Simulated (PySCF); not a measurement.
## NMR shielding calculation, with input and output: C5H13AsOSi

C5H13AsOSi, SMILES OC[C@H]1CCC[SiH2][AsH]1, computed with GIAO KT2/6-31G* NMR shielding, non-relativistic, gas phase (PySCF 2.14.0).

The geometry comes from this level: GFN2-xTB. Figures and captions count atoms from 1; the log counts them from 0 in places.

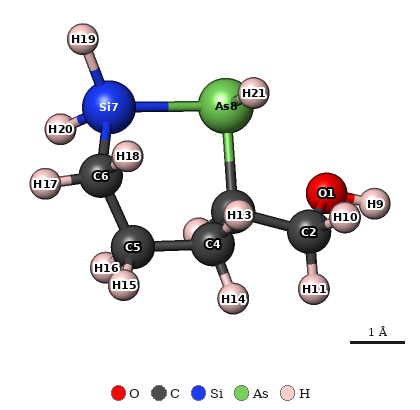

The structure as given in the input (ball-and-stick view, seen at a tilt; atoms are numbered from 1 in the order of the input).

### Key numbers

| quantity | value |
| --- | --- |
| outcome | converged |
| total energy | −2814.689757 hartree |
| HOMO | −5.33 eV |
| LUMO | −0.11 eV |
| dipole moment | 2.94 D |
| isotropic shielding, O | 284.1 ppm |
| isotropic shielding, C | 127.9 to 177.0 ppm |
| isotropic shielding, Si | 449.0 ppm |
| isotropic shielding, As | 1816.8 ppm |
| isotropic shielding, H | 27.8 to 32.0 ppm |
| hardware | 1 CPU thread, shared host |
| wall time | 49 s |
| peak memory | 0.74 GiB |

### Remarks

Spin–orbit coupling is left out, which matters for the heavy atoms.

### Input
```
{"job": {"xc": "KT2", "basis": "6-31G*", "kind": "nmr", "pop": false}, "charge": 0, "multiplicity": 1}
O      2.964963     1.104750    -0.728406
C      2.439746     0.091391     0.100361
C      0.938895     0.037066    -0.160106
C      0.260771    -0.924697     0.813638
C     -1.135846    -1.385012     0.393611
C     -2.220841    -0.333326     0.608234
Si    -1.928439     1.227230    -0.450125
As     0.272212     1.925691    -0.154321
H      3.911992     1.185678    -0.582199
H      2.622661     0.323850     1.160820
H      2.915401    -0.875859    -0.125822
H      0.804245    -0.332711    -1.184531
H      0.206371    -0.463916     1.807123
H      0.895504    -1.814165     0.907904
H     -1.387573    -2.279322     0.973753
H     -1.114771    -1.679143    -0.659725
H     -3.190185    -0.778441     0.380380
H     -2.244984    -0.062997     1.666595
H     -2.949060     2.218458    -0.075449
H     -2.173415     0.858193    -1.859034
H      0.103435     1.974225     1.352851
```

The first line tells a small driver script what to run in PySCF; the rest is the geometry in Å.

Command:
```bash
OMP_NUM_THREADS=1 python <driver script> task.json out
```

### What the program printed
```
coarse grid: 76960 points
cycle   1  E = -2814.5166364261  dE =  6.595e-03  |g| = 8.630e-01  |ddm| = 4.119e+00
cycle   2  E = -2814.1251039725  dE =  3.915e-01  |g| = 1.568e+00  |ddm| = 3.055e+00
cycle   3  E = -2814.6838166015  dE = -5.587e-01  |g| = 1.471e-01  |ddm| = 2.286e+00
cycle   4  E = -2814.6884457136  dE = -4.629e-03  |g| = 6.979e-02  |ddm| = 2.629e-01
cycle   5  E = -2814.6895018219  dE = -1.056e-03  |g| = 1.949e-02  |ddm| = 8.868e-02
cycle   6  E = -2814.6896105697  dE = -1.087e-04  |g| = 6.152e-03  |ddm| = 3.326e-02
cycle   7  E = -2814.6896190310  dE = -8.461e-06  |g| = 1.300e-03  |ddm| = 9.076e-03
final grid: 162088 points
cycle   8  E = -2814.6897560782  dE =  5.088e-07  |g| = 1.990e-03  |ddm| = 5.294e-03
cycle   9  E = -2814.6897539236  dE =  2.155e-06  |g| = 3.441e-03  |ddm| = 7.124e-03
cycle  10  E = -2814.6897571359  dE = -3.212e-06  |g| = 2.928e-04  |ddm| = 4.564e-03
cycle  11  E = -2814.6897571638  dE = -2.786e-08  |g| = 6.492e-05  |ddm| = 4.741e-04
cycle  12  E = -2814.6897571648  dE = -1.058e-09  |g| = 9.981e-06  |ddm| = 8.010e-05
cycle  13  E = -2814.6897571648  dE = -2.365e-11  |g| = 2.442e-06  |ddm| = 1.284e-05
```

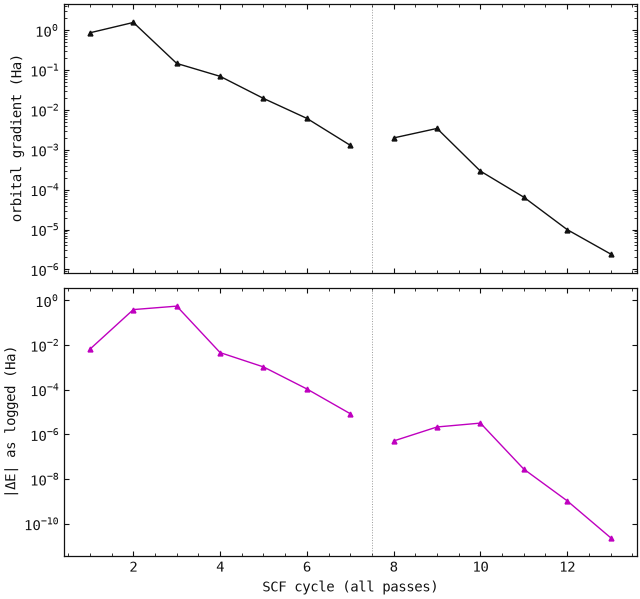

Convergence of the self-consistent field: orbital gradient and size of the energy change against the SCF cycle. The dotted line marks the change from a coarse to the final integration grid. The first 7 cycles use a coarse grid, the final grid takes over at cycle 8, and the field converges after 13 cycles in all.

```
converged SCF energy = -2814.6897571648

GIAO shielding tensors (ppm)
atom      isotropic    diamagn.    paramagn.     s11        s22        s33       span
  0 O      284.055     385.426    -101.371    244.658    254.468    353.037    108.379
  1 C      127.875     246.553    -118.678    108.783    117.512    157.332     48.549
  2 C      151.868     241.888     -90.021    137.119    154.329    164.155     27.036
  3 C      155.184     245.622     -90.437    142.770    158.013    164.769     21.998
  4 C      163.863     244.849     -80.986    159.728    160.958    170.903     11.174
  5 C      177.031     245.836     -68.805    165.407    179.230    186.456     21.048
  6 Si     449.034     883.047    -434.012    425.378    439.071    482.654     57.276
  7 As    1816.792    2877.690   -1060.898   1539.543   1820.828   2090.005    550.462
  8 H       31.953      27.898       4.055     22.566     28.002     45.291     22.725
  9 H       28.685      30.492      -1.808     24.535     28.977     32.542      8.007
 10 H       28.072      29.983      -1.911     23.669     28.145     32.404      8.735
 11 H       29.870      30.920      -1.050     25.913     29.209     34.488      8.574
 12 H       30.627      32.076      -1.448     28.342     29.523     34.016      5.673
 13 H       30.198      31.130      -0.932     24.640     29.942     36.011     11.371
 14 H       29.924      30.015      -0.090     23.983     28.991     36.800     12.816
 15 H       30.426      31.249      -0.823     27.259     29.149     34.870      7.611
 16 H       30.996      28.806       2.190     26.041     28.661     38.285     12.244
 17 H       31.420      30.317       1.103     28.501     29.281     36.478      7.977
 18 H       27.798      29.211      -1.413     23.951     25.511     33.931      9.980
 19 H       27.780      30.375      -2.595     24.433     25.678     33.228      8.796
 20 H       29.709      29.828      -0.119     24.077     25.450     39.598     15.521
```

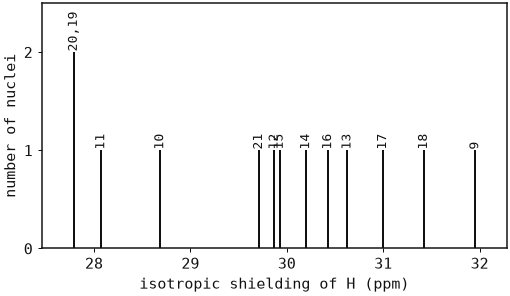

Isotropic shieldings of the hydrogen nuclei in this fixed geometry, labelled by atom number; shielding grows to the right, so chemical shift grows to the left. The least shielded is H20 (27.8 ppm), the most shielded H9 (32.0 ppm).

Hardware: one thread of Arm Neoverse V1. The machine was shared with other jobs.
